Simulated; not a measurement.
# Yb5Eu3Se8: the cost of one run

Program: an electronic-structure code. Level of theory: DFT PBE+U (U_eff = 6 eV on Eu 4f, 6 eV on Yb 4f), scalar-relativistic, plane waves, PAW. These are calculated values, not measurements.

1 further run of the same task is left out (set aside as unsound or not needed). Runs told in other sessions of the task aren't counted.

### 1 The starting structure

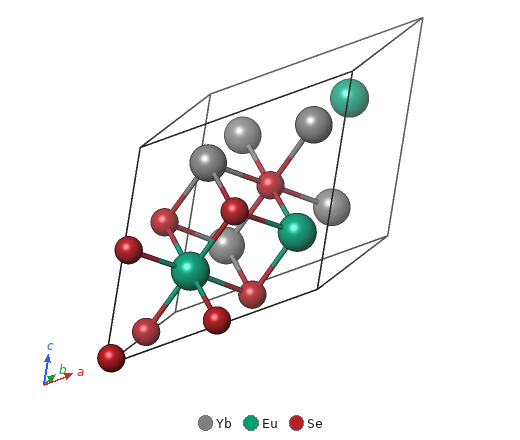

Start, viewed slightly off an axis; ytterbium grey, europium teal, selenium red. Each atom of the cell is drawn once.

Coordinates:

```xyz
16
Lattice="0.0000 6.0660 -6.0660 6.0660 6.0660 0.0000 6.0660 0.0000 -6.0660" Properties=species:S:1:pos:R:3 pbc="T T T"
Yb    6.0610    6.0847   -3.0160
Eu    3.0245    2.9934   -3.0524
Yb    6.0666    9.1021   -6.0396
Eu    3.0634    6.0635   -6.1039
Yb    9.1462    6.0540   -6.0529
Yb    6.0415    3.0142   -6.0615
Eu    9.0985    9.1071   -9.0775
Yb    6.0505    6.0342   -9.0841
Se    3.0445    6.0840   -2.9873
Se    0.0105    3.0119   -3.0245
Se    3.0468    9.0892   -6.0580
Se    0.0038    6.0498   -6.0849
Se    6.0677    6.0872   -6.0472
Se    3.0660    3.0381   -6.0472
Se    6.0931    9.1207   -9.1191
Se    3.0520    6.0822   -9.0661
```

The host was relaxed before at PBE+U (U_eff = 6 eV on Eu 4f): a = 6.227 Å, b = 6.227 Å, c = 6.227 Å, α = 90.00°, β = 90.00°, γ = 90.00° (conventional cell), 30.175 Å³/atom.

The picture shows the first random cell. Earlier runs gave the end members, each relaxed in this structure and run in this supercell:

| all sites taken by | free energy (eV) | volume (Å³/atom) | gap on the mesh (eV) |
| --- | --- | --- | --- |
| Eu | -113915.445 | 30.175 | 0.86 |
| Yb | -154141.784 | 26.593 | 1.19 |

### 2 3 Eu, 5 Yb, cell and atoms relaxed

input.yaml reads:

```yaml
crystal:
  lattice:
    - [0.0, 6.0660340613, -6.0660340613]
    - [6.0660340613, 6.0660340613, 0.0]
    - [6.0660340613, 0.0, -6.0660340613]
  atoms:
    - { symbol: Yb, position: [0.2505478346, 0.7525220561, 0.2466530803] }
    - { symbol: Eu, position: [0.2490267017, 0.2444350307, 0.2541669929], spin: 7.0 }
    - { symbol: Yb, position: [0.7480221152, 0.7524850042, 0.2476122167] }
    - { symbol: Eu, position: [0.7504070258, 0.2491794154, 0.255833272], spin: 7.0 }
    - { symbol: Yb, position: [0.2440391839, 0.7539753363, 0.7537953381] }
    - { symbol: Yb, position: [0.2500983157, 0.2467999391, 0.7491514915] }
    - { symbol: Eu, position: [0.748929943, 0.7523928871, 0.747514717], spin: 7.0 }
    - { symbol: Yb, position: [0.7474222555, 0.2473247958, 0.7501193575] }
    - { symbol: Se, position: [0.4967635881, 0.5061905874, -0.0042957959] }
    - { symbol: Se, position: [0.4966868836, -0.0001682437, 0.0019042398] }
    - { symbol: Se, position: [0.9973933992, 0.5009880772, 0.0012839344] }
    - { symbol: Se, position: [0.9999032156, -0.0025828576, 0.0032099973] }
    - { symbol: Se, position: [0.5000581722, 0.5034306174, 0.4968362374] }
    - { symbol: Se, position: [0.4961440553, 0.0046858748, 0.5007591752] }
    - { symbol: Se, position: [1.0012028428, 0.5023622537, 0.5020989786] }
    - { symbol: Se, position: [0.9970485498, 0.0056154753, 0.4975176374] }
basis:
  ecutwfc: 420
kpoints:
  mp_grid: { grid: [4, 4, 4] }
hamiltonian:
  xc: pbe
  hubbard:
    sites:
      - { species: Eu, l: f, u_eff: 6.0 }
      - { species: Yb, l: f, u_eff: 6.0 }
scf:
  occupations: { method: gaussian, width: 0.02 }
  lower_state_search: "off"
output:
  forces: true
  stress: true
  eigenvalues: true
  populations: true
  hubbard: { sites: [{ species: Eu, l: f }] }
  write_density: true
  write_potential: true
  elf: true
  volumetric_format: npy
magnetization:
  spin_polarized: true
relax:
  adjacent_minimum: "off"
  f_tol: 0.03
  max_steps: 45
  cell: { stress_tol: 0.2 }
```

Started as:

```
> dft run input.yaml --threads 8 --pin off --max-ram 14336MiB --backend cpu --events-out ev --progress --plain --runs-dir out
```

**Question.** How long does this run take on 8 threads of Intel Xeon Platinum 8488C (Sapphire Rapids), shared host, and how much memory does it need?

About 13 min, with a peak of 7.4 GiB.
